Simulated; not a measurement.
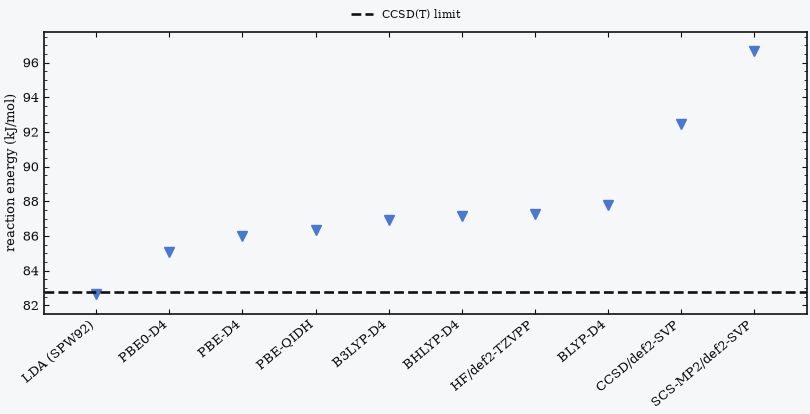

Electronic reaction energy of BH₂SOCl (OB(S)Cl) + CH₄ (C) → CH₅BOS (CB(O)S) + HCl (Cl) (SMILES in brackets) at several levels (functionals in def2-TZVPP unless a basis is named), isolated molecules at PBE0-D4 triple-zeta geometries, minima by their frequencies, no zero-point or thermal terms. The line is frozen-core CCSD(T) at the basis limit (MP2 extrapolated from triple and quadruple zeta, plus CCSD(T) less MP2 in a smaller set). PBE-QIDH holds a correlation term that converges slowly with the basis, so part of the distance to the limit is basis error. No dispersion term is added to PBE-QIDH. The distance of CCSD/def2-SVP and SCS-MP2/def2-SVP to the limit includes basis error.

Question: Which level comes closest to the line (CCSD(T) limit), and which misses most?

Answer: Closest LDA (SPW92) (82.6 kJ/mol), against 82.8 kJ/mol; farthest SCS-MP2/def2-SVP (96.6 kJ/mol).

Question: Give the values.

Answer:
| level | kJ/mol | less CCSD(T) limit |
| --- | --- | --- |
| LDA (SPW92) | 82.6 | −0.1 |
| PBE0-D4 | 85.1 | 2.3 |
| PBE-D4 | 86.0 | 3.2 |
| PBE-QIDH | 86.3 | 3.6 |
| B3LYP-D4 | 86.9 | 4.1 |
| BHLYP-D4 | 87.1 | 4.4 |
| HF/def2-TZVPP | 87.3 | 4.5 |
| BLYP-D4 | 87.8 | 5.0 |
| CCSD/def2-SVP | 92.5 | 9.7 |
| SCS-MP2/def2-SVP | 96.6 | 13.9 |
| CCSD(T) limit | 82.8 | 0.0 |
